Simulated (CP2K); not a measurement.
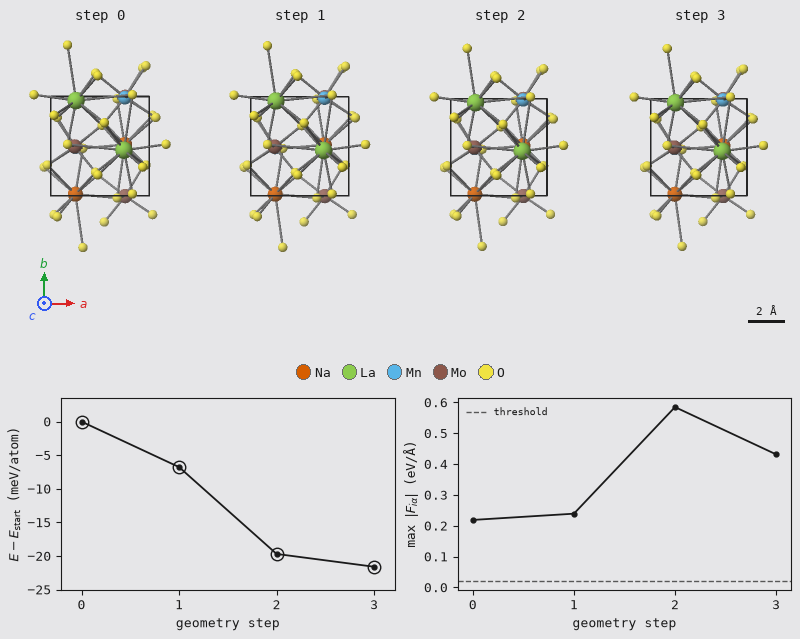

Frames of a relaxation of crystalline NaLaMnMoO$_{6}$ (a generated structure, set up in P2_1), marked on the history of the run. Style: ball-and-stick. Shown: the cell of the calculation, along the c axis.

The run lets cell and atoms move.

These are results of CP2K 2026.2, Kohn-Sham DFT of a periodic cell, LDA, GTH-PADE with SR-DZVP basis, not measurements. (k-point mesh 4 × 4 × 3; occupations fermi-dirac; smearing width 0.05 eV; target pressure 0 GPa; optimiser BFGS; collinear spin)

> Describe the path.

The run was cut off at its time limit before the relaxation converged, so the last structure is only a point on the way. The largest moves relative to the cell, 0.024 Å, are those of O atoms. By element the largest moves are O 0.024 Å, Mo 0.012 Å, La 0.003 Å, Mn 0.003 Å, Na 0.002 Å. The volume changes by −5.8 %, with a 5.557 → 5.429 Å (−2.3 %), b 5.598 → 5.470 Å (−2.3 %), c 8.025 → 7.923 Å (−1.3 %). Near-neighbour distances that change, for instance: La–O 3.198 → 3.114 Å, La–Mo 3.517 → 3.436 Å, Mn–O 2.168 → 2.093 Å, La–O 3.167 → 3.093 Å. The space group stays P2_1 (No. 4). Over 3 geometry steps the energy falls by 21.6 meV per atom. The largest force component goes from 0.22 to 0.43 eV/Å. The pressure goes from −8.59 to 0.44 GPa. From step 0 to 1: volume −1.1 %, energy −6.8 meV per atom. From step 1 to 2: O atoms move most (0.02 Å), volume −4.5 %, energy −12.9 meV per atom. From step 2 to 3: volume −0.3 %, energy −1.9 meV per atom.

Timing: the LDA cell relaxation behind this (20 atoms in its input) was stopped at its time limit after 84 min of wall time on 6 MPI ranks of AMD EPYC 7R43 (Zen 3). Launch command: `OMP_NUM_THREADS=1 mpirun -n 6 cp2k.psmp -i nalamnmoo6_vcrelax.inp -o nalamnmoo6_vcrelax.out`. The host was shared with other jobs.
